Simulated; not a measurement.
## Run report: CH5BrOSi, nudged elastic band

CH5BrOSi, computed with RKS PBE-D4/def2-SVP.

One setting was made poor on purpose. It belongs to a series of runs on one base structure; here: band between the two ends. Figures and captions count atoms from 1; the log counts them from 0 in places.

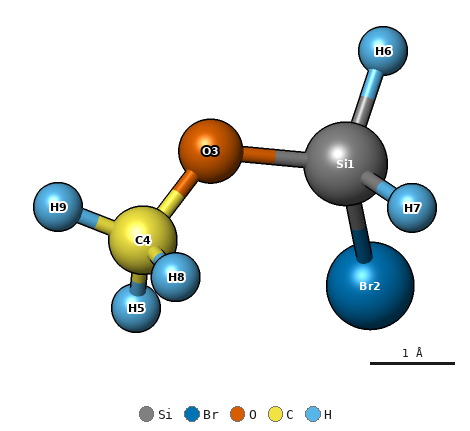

The structure as given in the input (ball-and-stick view, seen at a tilt; atoms are numbered from 1 in the order of the input).

### Input file
```yaml
crystal:
  periodic: [false, false, false]
  atoms:
    - { symbol: Si, position_ang: [-0.2975, 1.288592, 0.208574] }
    - { symbol: Br, position_ang: [-0.020315, 1.804278, -1.963449] }
    - { symbol: O, position_ang: [-0.662753, -0.32621, 0.396257] }
    - { symbol: C, position_ang: [0.19533, -1.387474, 0.007657] }
    - { symbol: H, position_ang: [0.379983, -1.383691, -1.090482] }
    - { symbol: H, position_ang: [-1.47173, 2.042136, 0.738856] }
    - { symbol: H, position_ang: [0.989703, 1.647609, 0.89733] }
    - { symbol: H, position_ang: [1.180275, -1.339009, 0.52795] }
    - { symbol: H, position_ang: [-0.293195, -2.346232, 0.277309] }
basis:
  gaussian: { orbitals: def2-SVP }
hamiltonian:
  xc: pbe
  dispersion: d4
neb:
  order_check: false
  images: 7
  f_tol: 0.5
  max_iterations: 60
  final_atoms:
    - { symbol: Si, position_ang: [-0.23109102, 0.73445609, 0.74927338] }
    - { symbol: Br, position_ang: [0.38692906, 0.89254873, -2.88062795] }
    - { symbol: O, position_ang: [-0.28541576, -0.65109595, 1.75225117] }
    - { symbol: C, position_ang: [0.07824593, -1.05858856, 0.39551089] }
    - { symbol: H, position_ang: [0.2595877, 0.17836186, -1.61482757] }
    - { symbol: H, position_ang: [-1.54170525, 1.37141074, 0.4269513] }
    - { symbol: H, position_ang: [0.90367158, 1.67647503, 0.97995676] }
    - { symbol: H, position_ang: [1.11078209, -1.4532253, 0.30033112] }
    - { symbol: H, position_ang: [-0.68120634, -1.69034363, -0.10881711] }
  initial_path:
    images:
      - { positions_ang: [[-0.2975, 1.288592, 0.208574], [-0.020315, 1.804278, -1.963449], [-0.662753, -0.32621, 0.396257], [0.19533, -1.387474, 0.007657], [0.379983, -1.383691, -1.090482], [-1.47173, 2.042136, 0.738856], [0.989703, 1.647609, 0.89733], [1.180275, -1.339009, 0.52795], [-0.293195, -2.346232, 0.277309]] }
      - { positions_ang: [[-0.30051665, 1.21683888, 0.27287193], [-0.0132243, 1.62588317, -2.02461525], [-0.71828333, -0.35347793, 0.47918336], [0.18556039, -1.31740643, 0.02792349], [0.38107194, -1.18158513, -1.10976601], [-1.43475501, 2.03313871, 0.7231492], [1.00672815, 1.55947812, 0.88397184], [1.15508452, -1.28924353, 0.56153561], [-0.26186772, -2.29362686, 0.18574782]] }
      - { positions_ang: [[-0.3035333, 1.14508577, 0.33716987], [-0.0061336, 1.44748834, -2.0857815], [-0.77381366, -0.38074585, 0.56210972], [0.17579077, -1.24733887, 0.04818998], [0.38216088, -0.97947925, -1.12905003], [-1.39778001, 2.02414141, 0.70744241], [1.0237533, 1.47134723, 0.87061369], [1.12989404, -1.23947806, 0.59512123], [-0.23054043, -2.24102171, 0.09418663]] }
      - { positions_ang: [[-0.30654996, 1.07333265, 0.4014678], [0.0009571, 1.2690935, -2.14694775], [-0.82934399, -0.40801378, 0.64503608], [0.16602116, -1.1772713, 0.06845647], [0.38324983, -0.77737338, -1.14833404], [-1.36080502, 2.01514412, 0.69173561], [1.04077846, 1.38321635, 0.85725553], [1.10470356, -1.1897126, 0.62870684], [-0.19921315, -2.18841657, 0.00262545]] }
      - { positions_ang: [[-0.30956661, 1.00157954, 0.46576573], [0.0080478, 1.09069867, -2.208114], [-0.88487432, -0.4352817, 0.72796244], [0.15625154, -1.10720374, 0.08872296], [0.38433877, -0.57526751, -1.16761806], [-1.32383002, 2.00614682, 0.67602882], [1.05780361, 1.29508547, 0.84389738], [1.07951309, -1.13994713, 0.66229246], [-0.16788586, -2.13581143, -0.08893574]] }
      - { positions_ang: [[-0.28994771, 0.93479868, 0.53664265], [0.10276812, 1.04116119, -2.37624249], [-0.73500968, -0.48923526, 0.98403462], [0.13675014, -1.09504994, 0.16541995], [0.353151, -0.38686017, -1.27942043], [-1.37829883, 1.8474628, 0.61375944], [1.0192706, 1.39043286, 0.87791222], [1.08733034, -1.21826667, 0.57180213], [-0.29621598, -2.02444448, -0.09390608]] }
      - { positions_ang: [[-0.27032881, 0.86801781, 0.60751956], [0.19748843, 0.9916237, -2.54437098], [-0.58514504, -0.54318883, 1.24010681], [0.11724874, -1.08289615, 0.24211693], [0.32196324, -0.19845282, -1.39122281], [-1.43276763, 1.68877878, 0.55149006], [0.98073759, 1.48578025, 0.91192707], [1.09514759, -1.29658621, 0.48131179], [-0.4245461, -1.91307753, -0.09887642]] }
      - { positions_ang: [[-0.25070991, 0.80123695, 0.67839647], [0.29220874, 0.94208621, -2.71249946], [-0.4352804, -0.59714239, 1.49617899], [0.09774734, -1.07074236, 0.31881391], [0.29077547, -0.01004548, -1.50302519], [-1.48723644, 1.53009476, 0.48922068], [0.94220459, 1.58112764, 0.94594191], [1.10296484, -1.37490576, 0.39082146], [-0.55287622, -1.80171058, -0.10384676]] }
      - { positions_ang: [[-0.23109102, 0.73445609, 0.74927338], [0.38692906, 0.89254873, -2.88062795], [-0.28541576, -0.65109595, 1.75225117], [0.07824593, -1.05858856, 0.39551089], [0.2595877, 0.17836186, -1.61482757], [-1.54170525, 1.37141074, 0.4269513], [0.90367158, 1.67647503, 0.97995676], [1.11078209, -1.4532253, 0.30033112], [-0.68120634, -1.69034363, -0.10881711]] }
```

Hardware: 2 threads of Arm Neoverse V2, 24 GiB of memory available, shared host.

Command:
```bash
dft run input.yaml --threads 2 --pin off --max-ram 3072MiB --backend cpu --events-out ev --progress --plain --runs-dir out
```

### What the program printed
```
Engine: dft, aarch64-unknown-linux-gnu
Functional definition: PBE
  parameter kappa = 0.804
  parameter beta = 0.06672455060314922
  exchange = pbe_x(kappa = kappa, mu = beta*pi^2/3)
  correlation = pbe_c(beta = beta)
1132 factors; their error is unknown
mean field evaluation 1: about -81054.0571 eV, gradient 5.1e1 eV
mean field evaluation 2: about -81024.4718 eV, gradient 1.3e2 eV
mean field evaluation 4: about -81059.4887 eV, gradient 9.4e0 eV
mean field evaluation 8: about -81059.5650 eV, gradient 1.7e-1 eV
mean field evaluation 16: about -81059.5651 eV, gradient 4.1e-5 eV
mean field -81059.56506060 eV, -2978.8840718303 hartree, gradient 4.1e-5 eV, S^2 0.000000; 0 other end points of the search recorded, 0 dependent functions left out
the calculation of the forces begins
reference -81059.56509409 eV, -2978.8840730614 hartree; 34, 34 occupied and 69, 69 virtual orbitals, 1132 factors
1132 factors; their error is unknown
mean field evaluation 32: about -81056.8224 eV, gradient 9.1e-5 eV
mean field -81056.82244662 eV, -2978.7832826257 hartree, gradient 3.0e-5 eV, S^2 0.000000; 0 other end points of the search recorded, 0 dependent functions left out
[... from here on the field's lines of each further geometry are left out, up to the last ...]
NEB iter   1: max|band force component| = 5.772e0 eV/Å  barrier→ = 4.4911 eV  barrier← = 1.7303 eV  Δτ_max = 0.2000 Å  (248 SCF iters)
NEB iter   2: max|band force component| = 3.223e0 eV/Å  barrier→ = 3.4587 eV  barrier← = 0.6978 eV  Δτ_max = 0.2000 Å  (226 SCF iters)
NEB iter   3: max|band force component| = 1.531e0 eV/Å  barrier→ = 3.1761 eV  barrier← = 0.4153 eV  Δτ_max = 0.1933 Å  (226 SCF iters)
the calculation of the forces begins
reference -81056.74782031 eV, -2978.7805401594 hartree; 34, 34 occupied and 69, 69 virtual orbitals, 1132 factors
1132 factors; their error is unknown
mean field evaluation 448: about -81056.4839 eV, gradient 1.4e-4 eV
mean field -81056.48386346 eV, -2978.7708399241 hartree, gradient 1.3e-5 eV, S^2 0.000000; 1 other end points of the search recorded, 0 dependent functions left out
the calculation of the forces begins
reference -81056.48389594 eV, -2978.7708411176 hartree; 34, 34 occupied and 69, 69 virtual orbitals, 1132 factors
NEB iter   4: max|band force component| = 3.485e-1 eV/Å  barrier→ = 3.0770 eV  barrier← = 0.3161 eV  CI = image 6  Δτ_max = 0.0000 Å  (411 SCF iters)
```

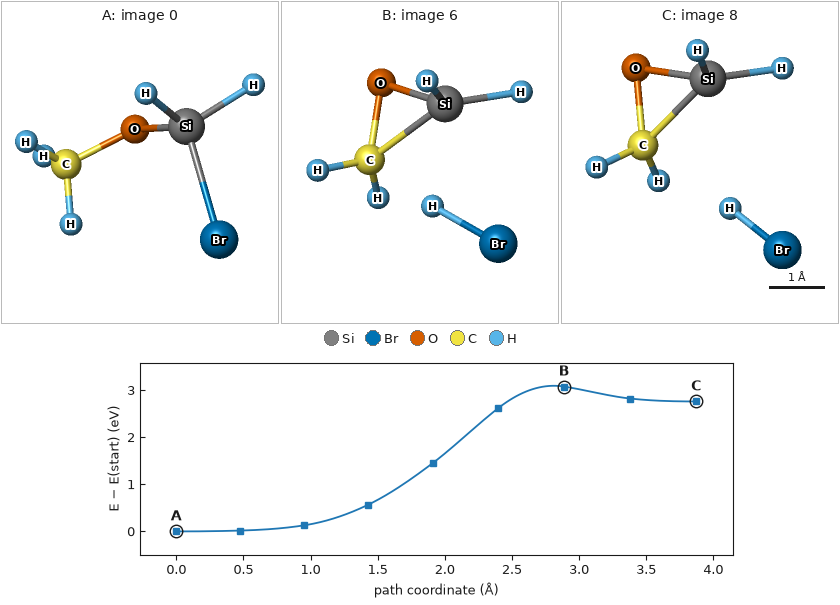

Images of the last band (counted from 0; ball-and-stick, seen at a tilt) above the energy along the path; the line is a cubic interpolation that uses the forces. The highest image is number 6, 3.077 eV above the start and 0.316 eV above the end (the climbing image); the end lies 2.761 eV above the start. The path is 3.87 Å long. The band converged in 4 iterations.

```
Total energy: -81056.67657599 eV, -2978.7779219789 hartree
Atom 0 at    -0.232108     0.790074     0.514326 Å, force     0.116802     0.109316     0.024516 eV/Å
Atom 1 at     0.252493     1.023136    -2.362560 Å, force     0.073262    -0.168943    -0.002173 eV/Å
Atom 2 at    -0.441665    -0.551223     1.525535 Å, force    -0.036922    -0.227195     0.296758 eV/Å
Atom 3 at     0.105664    -1.083739     0.282854 Å, force    -0.012060     0.065810    -0.050996 eV/Å
Atom 4 at     0.239044    -0.054425    -1.111376 Å, force    -0.032278     0.256249    -0.290567 eV/Å
Atom 5 at    -1.499233     1.533159     0.253735 Å, force     0.025903    -0.131758    -0.054438 eV/Å
Atom 6 at     0.995297     1.596510     0.774152 Å, force    -0.045559     0.004902     0.035143 eV/Å
Atom 7 at     1.147266    -1.466929     0.378559 Å, force    -0.098657     0.026914    -0.050234 eV/Å
Atom 8 at    -0.566960    -1.786564    -0.255223 Å, force     0.009509     0.064705     0.091991 eV/Å
Dipole moment:     0.012864    -0.063388     0.243927 e Å
this run last wrote the band of iteration 4 to [file]
```

### The last band as extended XYZ (Å, eV, eV/Å)
```
9
Properties=species:S:1:pos:R:3:forces:R:3 image=0 energy=-81059.75350
Si   -0.2975    1.2886    0.2086   -0.0092  -0.0040   0.0049
Br   -0.0203    1.8043   -1.9634    0.0045  -0.0009   0.0025
O    -0.6628   -0.3262    0.3963    0.0078   0.0041  -0.0056
C     0.1953   -1.3875    0.0077    0.0069  -0.0204  -0.0007
H     0.3800   -1.3837   -1.0905   -0.0032  -0.0018   0.0232
H    -1.4717    2.0421    0.7389   -0.0005   0.0004   0.0014
H     0.9897    1.6476    0.8973   -0.0006  -0.0003  -0.0051
H     1.1803   -1.3390    0.5280   -0.0186  -0.0036  -0.0143
H    -0.2932   -2.3462    0.2773    0.0130   0.0265  -0.0063
9
Properties=species:S:1:pos:R:3:forces:R:3 image=1 energy=-81059.73545
Si   -0.3018    1.2834    0.2276   -0.0151  -0.1722   0.1024
Br   -0.1023    1.6168   -1.9820   -0.0096   0.0642  -0.1143
O    -0.6306   -0.3310    0.5299    0.1508   0.1018  -0.1294
C     0.2085   -1.3663    0.0197   -0.1208   0.0151   0.1347
H     0.5033   -1.1678   -1.0321    0.0284  -0.0400  -0.0738
H    -1.4703    2.0659    0.7351    0.0506  -0.0334   0.0306
H     1.0155    1.7042    0.8219   -0.0669   0.0237   0.0239
H     1.1333   -1.4846    0.6294   -0.0264   0.0221   0.0043
H    -0.3558   -2.3205    0.0505    0.0091   0.0187   0.0216
9
Properties=species:S:1:pos:R:3:forces:R:3 image=2 energy=-81059.62357
Si   -0.2982    1.2613    0.2623   -0.0234  -0.1930   0.0740
Br   -0.0734    1.4089   -1.9790   -0.0816   0.1365  -0.0209
O    -0.5469   -0.3347    0.7289    0.2086   0.1917  -0.4218
C     0.2151   -1.3277    0.0337   -0.1874  -0.1492   0.1866
H     0.5117   -0.9490   -0.9622    0.1420  -0.1923  -0.1857
H    -1.5296    2.0156    0.6398    0.1016   0.0956   0.1421
H     1.0115    1.7655    0.8045   -0.1410   0.1390   0.0541
H     1.1345   -1.6187    0.5891   -0.0792   0.0199   0.0914
H    -0.4249   -2.2211   -0.1171    0.0604  -0.0482   0.0802
9
Properties=species:S:1:pos:R:3:forces:R:3 image=3 energy=-81059.18339
Si   -0.2882    1.1845    0.2864    0.0683   0.2052  -0.2233
Br    0.0369    1.2905   -2.0168   -0.2665   0.2344   0.5642
O    -0.4863   -0.3549    0.9374    0.0774   0.2615  -0.7359
C     0.1984   -1.2654    0.0687    0.0403  -0.3938  -0.0601
H     0.4268   -0.7318   -0.8740    0.2814  -0.6014  -0.2080
H    -1.5792    1.8821    0.4894   -0.0016   0.4050   0.2531
H     1.0120    1.7154    0.8180   -0.1857   0.3146   0.0206
H     1.1625   -1.6241    0.4875   -0.1338  -0.1673   0.2246
H    -0.4831   -2.0962   -0.1966    0.1202  -0.2582   0.1649
9
Properties=species:S:1:pos:R:3:forces:R:3 image=4 energy=-81058.30163
Si   -0.2660    1.0589    0.3167    0.1144   0.6872  -0.5953
Br    0.1503    1.2047   -2.1002   -0.4133   0.4956   0.8791
O    -0.4727   -0.4026    1.1277   -0.0187   0.3479  -0.6725
C     0.1708   -1.1862    0.1038    0.2702  -0.4338  -0.0142
H     0.3370   -0.5176   -0.7867    0.4130  -1.1482   0.0125
H    -1.5699    1.7285    0.3544   -0.2953   0.6371   0.2449
H     1.0140    1.6380    0.8196   -0.0615   0.3231   0.0023
H     1.1616   -1.5668    0.4167   -0.0296  -0.3437   0.1547
H    -0.5251   -1.9570   -0.2521    0.0207  -0.5652  -0.0116
9
Properties=species:S:1:pos:R:3:forces:R:3 image=5 energy=-81057.13096
Si   -0.2426    0.9121    0.4055    0.1406   0.6091  -0.6711
Br    0.2197    1.1143   -2.2627   -0.2656   0.4582   0.6533
O    -0.4417   -0.4803    1.3508    0.0982   0.3122  -0.7506
C     0.1433   -1.1063    0.1657    0.0677  -0.1146  -0.3793
H     0.2608   -0.3011   -0.8453    0.0820  -1.2887   1.2567
H    -1.5385    1.5970    0.2848   -0.2990   0.3161   0.0748
H     1.0074    1.6063    0.8028    0.0533   0.1408  -0.0046
H     1.1551   -1.5083    0.3733    0.0073  -0.1695  -0.1346
H    -0.5636   -1.8336   -0.2750    0.1155  -0.2636  -0.0446
9
Properties=species:S:1:pos:R:3:forces:R:3 image=6 energy=-81056.67654
Si   -0.2321    0.7901    0.5143    0.1168   0.1093   0.0245
Br    0.2525    1.0231   -2.3626    0.0733  -0.1689  -0.0022
O    -0.4417   -0.5512    1.5255   -0.0369  -0.2272   0.2968
C     0.1057   -1.0837    0.2829   -0.0121   0.0658  -0.0510
H     0.2390   -0.0544   -1.1114   -0.0323   0.2562  -0.2906
H    -1.4992    1.5332    0.2537    0.0259  -0.1318  -0.0544
H     0.9953    1.5965    0.7742   -0.0456   0.0049   0.0351
H     1.1473   -1.4669    0.3786   -0.0987   0.0269  -0.0502
H    -0.5670   -1.7866   -0.2552    0.0095   0.0647   0.0920
9
Properties=species:S:1:pos:R:3:forces:R:3 image=7 energy=-81056.93053
Si   -0.2243    0.7461    0.6452    0.0362  -0.0533   0.0674
Br    0.2973    0.9727   -2.6001    0.0464  -0.1311  -0.0015
O    -0.3711   -0.6124    1.6705   -0.0127  -0.0142   0.1375
C     0.0860   -1.0700    0.3621    0.0732  -0.0554  -0.1067
H     0.2386    0.0911   -1.3860    0.0008   0.2064  -0.2783
H    -1.4972    1.4337    0.2817    0.0079  -0.0683   0.0030
H     0.9619    1.6260    0.8543   -0.0287   0.0286   0.0696
H     1.1310   -1.4561    0.3558   -0.1241   0.0268  -0.0070
H    -0.6224   -1.7312   -0.1835    0.0010   0.0604   0.1160
9
Properties=species:S:1:pos:R:3:forces:R:3 image=8 energy=-81056.99267
Si   -0.2311    0.7345    0.7493   -0.0032  -0.0014   0.0222
Br    0.3869    0.8925   -2.8806    0.0049   0.0037  -0.0110
O    -0.2854   -0.6511    1.7523    0.0005   0.0189  -0.0080
C     0.0782   -1.0586    0.3955    0.0151  -0.0196  -0.0133
H     0.2596    0.1784   -1.6148   -0.0036  -0.0052   0.0132
H    -1.5417    1.3714    0.4270   -0.0017  -0.0023  -0.0006
H     0.9037    1.6765    0.9800   -0.0002   0.0008  -0.0027
H     1.1108   -1.4532    0.3003   -0.0103   0.0031  -0.0008
H    -0.6812   -1.6903   -0.1088   -0.0015   0.0021   0.0009
```

### Results in brief

```csv
quantity,value
outcome,converged
"highest image above the start",3.077 eV
"highest image above the end",0.316 eV
wall time,53 s (CPU time 1.7 min)
peak memory,0.14 GiB
```

### Remarks

A deliberately poor setting: loose force. Whether the highest image is a saddle point, and of what order, was not checked.
